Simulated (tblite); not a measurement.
## Run report: CH13NSi4, molecular dynamics

The run: molecular dynamics of CH13NSi4. Method and program: GFN2-xTB Langevin dynamics, gas phase (tblite 0.8.0).

It belongs to a series of runs on one base structure; here: H on Si replaced by CH2NH2.

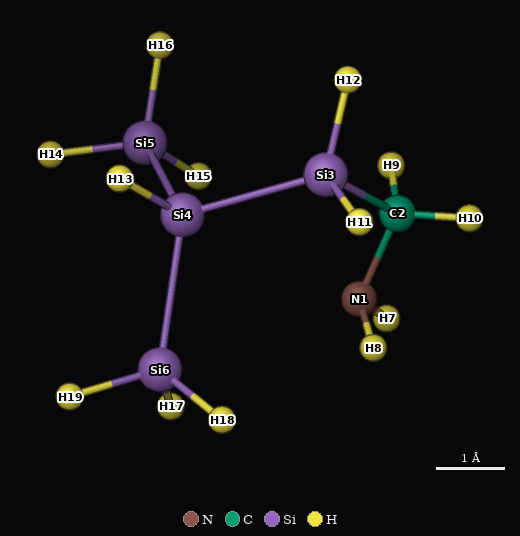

**Figure 1.** The structure as given in the input (ball-and-stick view, seen at a tilt; atoms are numbered from 1 in the order of the input).

## Input
```
{"job": {"kind": "md", "xc": "GFN2-xTB", "basis": "xTB", "temperature": 600, "steps": 2000, "every": 50}, "charge": 0, "multiplicity": 1}
N     -1.468639     0.546208    -0.986376
C     -2.113683    -0.128068     0.140568
Si    -0.991108     0.155626     1.659508
Si     1.118977    -0.056147     0.705101
Si     1.414133    -2.154200    -0.261790
Si     1.657794     1.693782    -0.732132
H     -1.917304     0.305076    -1.865433
H     -1.554921     1.551242    -0.876207
H     -2.152395    -1.193482    -0.093772
H     -3.150398     0.197714     0.296010
H     -1.327132     1.484228     2.202803
H     -1.425132    -0.777170     2.710282
H      2.078355     0.011448     1.841786
H      2.792371    -2.414808    -0.688409
H      0.582204    -2.327904    -1.454490
H      1.063619    -3.258743     0.637896
H      1.441079     1.350902    -2.138840
H      0.880557     2.912692    -0.473984
H      3.061817     2.110856    -0.629982
```

The first line tells a small driver script what to run in tblite; the rest is the geometry in Å.

Launched with:
```bash
OMP_NUM_THREADS=1 python <driver script> task.json out
```

## Log
```
t/fs     T/K      E/eV
    0.0   487.5   -504.69026
   25.0   444.4   -503.91284
   50.0   578.6   -503.77314
   75.0   571.4   -503.77986
  100.0   410.9   -503.04243
  125.0   636.2   -503.32514
  150.0   478.8   -502.81041
  175.0   677.1   -503.06811
  200.0   729.1   -503.02603
  225.0   866.9   -503.27978
  250.0   979.9   -502.88672
  275.0  1017.1   -502.42333
  300.0   771.9   -502.05016
  325.0   692.9   -502.28943
  350.0   666.3   -502.63490
  375.0   897.8   -503.04857
  400.0   667.7   -502.88747
  425.0   619.6   -503.08404
  450.0   752.5   -503.01088
  475.0   615.6   -502.85326
  500.0   426.3   -502.79940
  525.0   580.3   -502.83366
  550.0   672.1   -503.06057
  575.0   744.3   -502.72739
  600.0   798.7   -502.90386
  625.0   833.1   -503.12702
  650.0   646.5   -502.24734
  675.0   744.1   -502.36706
  700.0  1005.3   -503.18138
  725.0   840.2   -502.50920
  750.0   922.9   -502.40464
  775.0   937.2   -501.94374
  800.0   892.1   -502.58153
  825.0   780.0   -502.32242
  850.0   778.4   -502.91260
  875.0   838.7   -502.94860
  900.0   772.9   -503.23082
  925.0   727.4   -502.52868
  950.0  1043.7   -502.60727
  975.0   789.6   -502.85179
 1000.0   856.0   -502.69793
```

## Trajectory as extended XYZ (Å, eV, eV/Å), 11 of the 41 frames kept, from step=0 to step=40
```
19
Properties=species:S:1:pos:R:3:forces:R:3 step=0 time_fs=0.0 energy=-504.69026 temperature=487.5
N    -1.4686    0.5462   -0.9864    0.0004  -0.0020  -0.0003
C    -2.1137   -0.1281    0.1406    0.0013   0.0011  -0.0017
Si   -0.9911    0.1556    1.6595    0.0021   0.0050   0.0042
Si    1.1190   -0.0561    0.7051    0.0008  -0.0015  -0.0041
Si    1.4141   -2.1542   -0.2618   -0.0011   0.0053   0.0030
Si    1.6578    1.6938   -0.7321    0.0000   0.0058  -0.0015
H    -1.9173    0.3051   -1.8654    0.0029  -0.0028   0.0044
H    -1.5549    1.5512   -0.8762   -0.0024  -0.0082   0.0023
H    -2.1524   -1.1935   -0.0938   -0.0018  -0.0011   0.0012
H    -3.1504    0.1977    0.2960    0.0012   0.0022   0.0057
H    -1.3271    1.4842    2.2028   -0.0020  -0.0003  -0.0074
H    -1.4251   -0.7772    2.7103   -0.0040   0.0006  -0.0053
H     2.0784    0.0114    1.8418    0.0001   0.0010   0.0009
H     2.7924   -2.4148   -0.6884    0.0029   0.0029  -0.0024
H     0.5822   -2.3279   -1.4545   -0.0015   0.0015  -0.0037
H     1.0636   -3.2587    0.6379   -0.0036  -0.0052   0.0012
H     1.4411    1.3509   -2.1388    0.0034   0.0047   0.0033
H     0.8806    2.9127   -0.4740    0.0039  -0.0052   0.0022
H     3.0618    2.1109   -0.6300   -0.0026  -0.0037  -0.0020
19
Properties=species:S:1:pos:R:3:forces:R:3 step=4 time_fs=100.0 energy=-503.04243 temperature=410.9
N    -1.3911    0.4505   -0.8887    0.5394  -0.3196   1.0777
C    -1.9945   -0.2231    0.2834   -0.7480   2.0164   0.2767
Si   -0.9525    0.3081    1.8521    0.9644  -0.3392  -1.5376
Si    1.1425   -0.0844    0.5710   -0.2861  -1.5085   1.4123
Si    1.1627   -2.1995   -0.5170   -0.7324   0.6358  -0.4037
Si    1.7541    1.6817   -0.6520    0.2503   3.1442  -0.1974
H    -1.4655   -0.1298   -1.6933   -0.2070  -0.2064  -0.7225
H    -1.7074    1.3899   -1.0829   -0.2655  -0.1644   0.2347
H    -1.8665   -1.2774    0.1992   -0.0287  -0.6969  -0.3014
H    -3.0942    0.0096    0.3067    0.6451  -0.3270   0.2519
H    -0.9136    1.7425    2.1632   -0.4213  -0.1429   0.1581
H    -1.2313   -0.5941    2.9754   -0.1672   0.2166   0.0426
H     2.1362   -0.2103    1.7259   -0.0481   0.0820  -0.3539
H     1.8499   -2.5238   -1.7946    0.4045  -0.2011   0.5823
H    -0.0325   -1.6086   -1.3617    0.2611  -1.1988   0.5557
H     1.1741   -3.4622    0.4112   -0.2307   0.9952  -0.9422
H     2.5505    2.0952   -1.8748   -0.6943  -0.6797   0.1743
H     0.5246    2.7429   -0.6023    1.0431  -0.9797  -0.2986
H     2.7012    2.4563    0.2372   -0.2786  -0.3260  -0.0090
19
Properties=species:S:1:pos:R:3:forces:R:3 step=8 time_fs=200.0 energy=-503.02603 temperature=729.1
N    -1.5929    0.1670   -0.7374    1.9397  -0.8510  -2.0724
C    -2.0836    0.0250    0.5702   -0.6773  -2.6795   1.9314
Si   -0.6641    0.0883    1.9069    1.3015  -1.0874  -0.3409
Si    1.1916   -0.2008    0.2826   -1.5706   1.9087  -0.1638
Si    1.1656   -2.1995   -0.7972   -0.5412  -1.8407  -0.4564
Si    1.5432    2.1387   -0.4035    3.0855  -1.2717  -0.1359
H    -1.3138   -0.7610   -1.1873   -0.8389   1.8516   0.6729
H    -2.1008    0.7651   -1.3620   -0.2596  -0.0943  -0.1550
H    -2.4073   -1.0990    0.6408   -0.1093   1.5992   0.4108
H    -2.9511    0.6247    0.8187   -0.1062   0.1600  -0.2055
H    -0.3175    1.0812    2.9470   -0.4821   0.1954  -0.3510
H    -0.7268   -1.1385    2.8186   -0.2842   0.5640  -0.5317
H     2.2509   -0.4495    1.1802    1.3521  -0.1890   0.9542
H     2.3255   -3.1229   -0.8612    0.1417   0.3253   0.4760
H     0.7993   -2.6010   -2.1924   -0.3053   0.6740   0.1680
H     0.1316   -3.0178    0.0048    0.5311   0.4144  -0.4309
H     2.2102    2.3962   -1.8092   -0.7362  -0.1457   1.1724
H     0.3463    2.8033   -0.1599   -1.3796   0.9607   0.0653
H     2.6370    2.7340    0.6254   -1.0610  -0.4939  -1.0074
19
Properties=species:S:1:pos:R:3:forces:R:3 step=12 time_fs=300.0 energy=-502.05016 temperature=771.9
N    -1.9625   -0.0361   -0.7097   -0.2114  -0.8348  -2.4406
C    -1.9539    0.5375    0.5282   -1.6202   3.2401   2.1472
Si   -0.9494   -0.3735    1.7421    2.8541   0.5177   0.2181
Si    1.2318    0.1050    0.7743   -0.5137  -0.5772   0.0769
Si    1.4554   -2.0191   -0.7516    2.1909   1.5923   0.8261
Si    1.6835    1.9637   -0.7430   -0.4564   0.3889   1.6774
H    -2.2163   -0.9574   -0.4741   -0.5442  -1.6477  -0.9281
H    -2.6064    0.3860   -1.3905    0.1415  -0.3084   0.3670
H    -2.8808    0.7282    1.1027   -1.3372  -0.8205  -0.5260
H    -1.7607    1.5808    0.3812    1.3419   1.0617   0.0948
H    -1.5233   -0.1068    3.0440   -0.1224   0.0901   0.4359
H    -0.8890   -1.7870    1.6031   -0.5539  -1.0654  -0.0724
H     1.7680   -0.0835    2.1526    0.8225   0.1228  -0.2373
H     2.7822   -2.8401   -0.7590   -0.6904   0.9150  -0.4950
H     0.8687   -1.5023   -1.9545   -0.0307  -0.2265  -0.5583
H     0.7752   -2.9784   -0.0310   -1.5397  -1.4322   0.8438
H     2.9553    1.4170   -1.2629   -0.1823   0.6327  -0.2765
H     0.4533    1.6825   -1.4505   -0.0289   0.2342  -0.6882
H     1.5310    3.6344   -0.3823    0.4804  -1.8829  -0.4648
19
Properties=species:S:1:pos:R:3:forces:R:3 step=16 time_fs=400.0 energy=-502.88747 temperature=667.7
N    -1.7177    0.4436   -0.6327   -1.7572   0.9608  -3.1287
C    -2.1822    0.8466    0.6804   -0.1864   0.3129  -0.0710
Si   -0.8312    0.0449    1.7082    1.5174  -0.3274   1.2521
Si    1.3401   -0.1079    0.7116   -1.7125  -0.8885  -1.3136
Si    1.4246   -2.2359   -0.6683   -1.7215   1.1666   3.0411
Si    1.4405    1.5559   -0.8274    1.7466   1.8774   0.1211
H    -1.7236   -0.5603   -0.8645   -0.1915   0.5017   0.7236
H    -2.3966    0.8691   -1.4159    1.6960  -0.9274   1.8016
H    -3.2264    0.4241    0.9012    1.0423   1.2231  -0.0725
H    -2.0315    1.9910    0.6995   -0.9961  -1.6693   0.0886
H    -0.5687    0.5613    3.1158   -0.5391  -0.0922  -0.6423
H    -1.2448   -1.3413    1.8970   -0.2350  -0.2419   0.1239
H     2.1002    0.0113    1.9089    0.9311   0.0777   0.6370
H     2.3858   -2.3890   -1.6743    0.5815  -0.2286  -1.1258
H    -0.1235   -2.2644   -0.8549    1.3245  -0.3695  -0.3134
H     1.7582   -3.1134    0.5086   -0.1961  -0.0720  -0.7575
H     2.5300    1.4826   -1.7983    0.6360  -0.5651  -0.0759
H     0.5355    1.8859   -1.8739   -1.1538   0.1881  -0.1668
H     1.9981    2.9339   -0.2976   -0.7862  -0.9264  -0.1217
19
Properties=species:S:1:pos:R:3:forces:R:3 step=20 time_fs=500.0 energy=-502.79940 temperature=426.3
N    -1.8342    1.1771   -0.4879    0.4674   0.1240  -0.9053
C    -2.3070    0.4614    0.6735   -0.8334   0.4410   1.8464
Si   -0.7767   -0.0849    1.7854    0.1666  -0.1916  -0.3679
Si    1.1825   -0.1031    0.5376   -0.4179  -0.7255  -1.7969
Si    1.4053   -2.4862   -0.6358   -1.2277   0.4291   1.9866
Si    1.6655    1.7700   -0.8344   -1.5434  -3.0267   0.4628
H    -1.3551    0.5000   -1.1494   -1.2507   1.5727   0.6936
H    -2.3487    2.0275   -0.8854    0.7467  -2.2884   0.6456
H    -2.9098   -0.4549    0.5366    0.1079   0.1231  -0.7445
H    -3.0418    1.0841    1.3227    1.3044  -0.4404  -1.0328
H    -0.5401    0.7804    2.9264   -0.1965   0.3273   0.2918
H    -0.8886   -1.4371    2.4048   -0.2762   0.3003  -0.2186
H     2.4636   -0.2776    1.1377    0.8670  -0.0709   0.9634
H     0.7726   -2.8018   -1.8657   -0.7613   0.1056  -0.9850
H     0.5518   -3.4433    0.3658    0.9737   0.8002  -0.8145
H     2.6792   -3.0626   -0.9698    0.7028  -0.1481   0.3247
H     2.9330    2.0436   -1.2704    2.3145   0.3411  -0.7878
H     0.7415    1.6933   -1.9197   -0.2606  -0.4369  -1.1235
H     1.1173    2.9238   -0.3783   -0.8831   2.7642   1.5622
19
Properties=species:S:1:pos:R:3:forces:R:3 step=24 time_fs=600.0 energy=-502.90386 temperature=798.7
N    -1.5868    1.6159   -0.3430    0.6753   1.6196  -1.2620
C    -2.4228    0.7116    0.4114    4.0504   0.8504   2.5052
Si   -1.0564   -0.1845    1.6995    0.6388   1.2521  -1.1251
Si    1.1169   -0.5119    0.5914   -0.1149   0.7741  -0.6371
Si    1.7292   -2.3541   -0.9230   -0.9911   0.1692   0.8258
Si    1.5774    1.7445   -0.4605   -1.4170  -0.8497   0.1321
H    -1.6230    1.3735   -1.3682   -0.0663   1.0814   1.4976
H    -1.6372    2.6538   -0.1168   -0.2318  -1.9377  -0.6704
H    -2.6935    0.0176   -0.2459   -1.2116  -3.2913  -2.3765
H    -3.2773    1.0933    0.8394   -1.6653   1.2057   1.1983
H    -0.7247    0.3893    3.0377   -0.2607   0.3044  -0.4171
H    -1.7119   -1.3488    2.1100   -0.8419  -1.5231   0.3783
H     2.2626   -0.6751    1.5368   -0.2482   0.1202   0.2589
H     0.9210   -2.0027   -2.1004    0.2036  -0.1816  -0.1386
H     1.0770   -3.6030   -0.3349    0.4778   0.5459  -0.3887
H     3.1137   -2.6961   -1.3218   -0.3479   0.1331   0.1198
H     2.9430    1.9606   -0.2276    1.7272  -0.1524  -0.0549
H     1.2262    1.4708   -1.8731    0.2048   0.2663   0.1742
H     1.2571    3.1729   -0.1692   -0.5815  -0.3866  -0.0198
19
Properties=species:S:1:pos:R:3:forces:R:3 step=28 time_fs=700.0 energy=-503.18138 temperature=1005.3
N    -1.4078    1.3459   -0.6181   -0.7998  -1.6589   2.8881
C    -2.1459    0.0490   -0.0720    1.9118   1.6096  -0.7761
Si   -1.0408   -0.2781    1.5095   -1.0836   1.2472  -0.0983
Si    1.1406   -0.2811    0.8155    0.5992  -0.7713   0.2575
Si    1.5686   -2.1072   -0.6807   -0.2011   0.4844   0.4438
Si    1.5070    1.7633   -0.3489    1.0302  -1.6830  -1.3558
H    -1.8172    1.3649   -1.4864   -0.5379   0.5278  -2.9114
H    -1.8691    2.1033   -0.1261    0.4157   0.2850   0.2661
H    -1.9909   -0.5929   -0.9841   -0.7236  -0.0027   1.3814
H    -3.1793    0.3821    0.1343    0.4000  -0.8155  -0.3079
H    -1.0958    1.2527    2.0007   -0.2225  -1.3327   0.1185
H    -1.8235   -1.2037    2.3914    0.2835   0.3931  -0.2151
H     1.9610   -0.5467    2.1570   -0.4422   0.2861  -0.9452
H     1.9771   -1.1989   -1.7197    0.1938   0.0741  -0.8591
H     0.5700   -3.0290   -1.2266   -0.4102   0.2138   0.0643
H     2.6285   -3.0809   -0.6030    0.5686  -0.1699   0.3507
H     2.9554    2.0822   -0.4808    0.1607  -0.4203  -0.0916
H     1.1155    1.8124   -1.7893   -0.0872  -0.0356   0.6333
H     1.2709    2.8843    0.4169   -1.0552   1.7689   1.1568
19
Properties=species:S:1:pos:R:3:forces:R:3 step=32 time_fs=800.0 energy=-502.58153 temperature=892.1
N    -1.8531    0.6577   -1.1750    0.2990   2.4620   3.6626
C    -2.0543   -0.5431   -0.2507    1.9916   1.7054  -4.0168
Si   -1.1497   -0.2109    1.3682   -0.6377  -1.3390  -0.3677
Si    0.9984   -0.0633    0.6952    2.0056  -0.3540  -0.1987
Si    1.7023   -2.0973   -0.2591    1.3168   1.7814  -0.7845
Si    1.7437    2.1417   -0.1659    1.7133  -2.3923  -0.6716
H    -1.8053    0.6623   -2.1388    0.0503  -0.7118  -1.6161
H    -1.4708    1.5983   -0.7928   -0.9666  -2.4132  -0.5752
H    -1.4845   -1.2603   -0.9202   -0.7498  -0.3261   1.2541
H    -3.0985   -0.7749   -0.2994   -0.4864  -0.2078   0.3762
H    -1.5605    1.0039    1.9270   -0.5782   1.4594   0.6573
H    -2.0015   -1.2120    1.9964    0.2520  -0.4096   0.9357
H     2.1482   -0.4162    1.6876   -0.7469   0.7538   0.2186
H     3.1707   -1.6658   -0.5215   -0.8489  -0.3896   0.0587
H     1.1951   -2.2542   -1.5943   -0.2767  -0.3953  -0.4433
H     1.9099   -3.3057    0.4497   -0.2084  -0.8455   0.4564
H     3.1999    2.3589    0.2190   -0.9049  -0.0460  -0.3681
H     1.4279    2.5002   -1.5527    0.3072  -0.2430  -0.1617
H     0.9084    3.0044    0.4808   -1.5314   1.9112   1.5842
19
Properties=species:S:1:pos:R:3:forces:R:3 step=36 time_fs=900.0 energy=-503.23082 temperature=772.9
N    -2.1698    0.4018   -1.3676    0.2003  -1.8187   0.4260
C    -2.2972   -0.5595   -0.1936   -2.7003   1.4200  -1.1885
Si   -1.1334    0.0455    1.1281   -0.0292  -0.1802   2.2343
Si    1.1100   -0.0518    0.6146    0.9473  -0.3981   0.6170
Si    1.8977   -2.1204   -0.0088    1.4434  -1.5555  -1.7019
Si    1.7533    2.0680   -0.0946   -0.1468  -2.1308  -1.9397
H    -2.2532    1.3659   -1.1117   -0.2720   0.2694   0.3475
H    -2.8572    0.1756   -2.0907    0.2358   0.1489   0.3909
H    -2.2110   -1.5582   -0.6008    0.3075  -0.0812   0.0611
H    -3.4126   -0.4964    0.2139    1.7447  -0.1975  -0.5146
H    -1.6341    1.3921    1.3662    0.0517   0.6383  -0.2415
H    -1.5738   -0.3805    2.5946    0.3673  -0.2159  -1.2380
H     2.0874   -0.3042    1.8209   -0.8334   0.6956  -0.0240
H     3.0474   -2.5047    0.9086   -0.7496   0.0939  -0.2953
H     2.7318   -2.3968   -1.3902   -0.8983   0.5023   1.1343
H     0.9678   -3.2924   -0.1131    0.2169   0.4623   0.2396
H     3.1445    2.2211   -0.4199    0.4425   0.0496  -0.4423
H     0.8155    2.2522   -1.2116    0.2386   0.4672   0.0522
H     1.6143    2.8209    1.0327   -0.5665   1.8304   2.0830
19
Properties=species:S:1:pos:R:3:forces:R:3 step=40 time_fs=1000.0 energy=-502.69793 temperature=856.0
N    -1.9113    1.0915   -1.2175   -0.1822  -0.3572  -1.4889
C    -1.9848   -0.0585   -0.3301    1.6263   0.5199  -0.6787
Si   -1.2183   -0.0843    1.4145    1.2373  -1.8608  -0.7067
Si    1.2116   -0.0497    0.9104   -2.4712  -0.3572  -0.8294
Si    1.8821   -2.0083    0.0668    0.7332  -0.4286  -2.3442
Si    1.4656    1.4973   -0.6623    1.8749   0.1157  -1.5843
H    -1.5921    0.8928   -2.2019   -0.3883   0.4949   1.8935
H    -1.7502    2.0222   -0.8872    0.1935  -0.1255   0.1744
H    -1.6173   -0.8544   -0.9468    0.3325  -0.8494  -0.0313
H    -2.9606   -0.3179   -0.0878   -2.3776  -0.1932  -0.0886
H    -1.7401    1.1118    1.9183   -0.5955   1.2561   0.9699
H    -1.9051   -1.3474    2.0537    0.6021   1.0794  -0.3628
H     1.6419    0.0087    2.2089    1.2274   0.5336   2.5135
H     3.1832   -2.5978    0.2542    0.2154  -0.3905   0.7580
H     2.1225   -2.0437   -1.5112   -0.6716   0.2137   1.1517
H     0.6283   -2.6366    0.3710   -0.2182  -1.1005  -0.0502
H     2.8629    1.2231   -1.3139   -0.9484   0.2223   0.4024
H     0.6320    1.7277   -1.8147   -0.2637  -0.0522  -0.1749
H     1.6449    2.7220    0.0106    0.0739   1.2796   0.4764
```

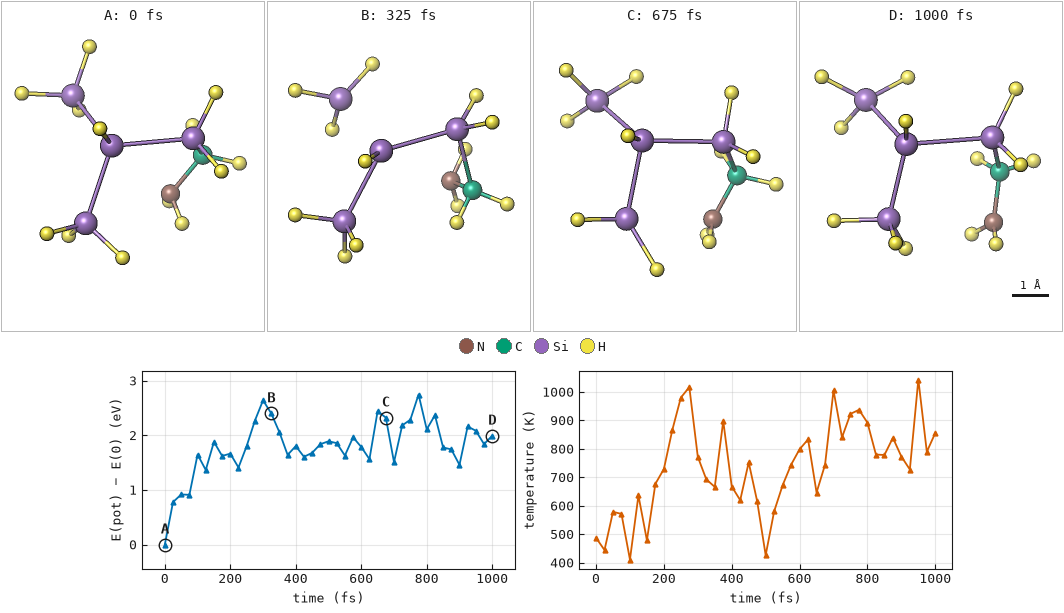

**Figure 2.** Frames of the molecular dynamics (ball-and-stick, seen at a tilt) above the curves, on which the letters mark them. The trajectory kept here has 41 frames over 1000 fs. The temperature starts at 488 K, ranges from 411 to 1044 K and averages 792 K over the second half. The potential energy ends 1.992 eV above its first value. After an unweighted best fit of the last frame on the first, the root-mean-square displacement is 0.82 Å, and H18 has moved furthest (2.01 Å).

## Summary

```csv
quantity,value
outcome,finished
mean temperature over the second half,792 K
trajectory,"41 frames kept, 1000 fs"
hardware,"1 CPU thread, shared host"
wall time,67 s
peak memory,0.19 GiB
```
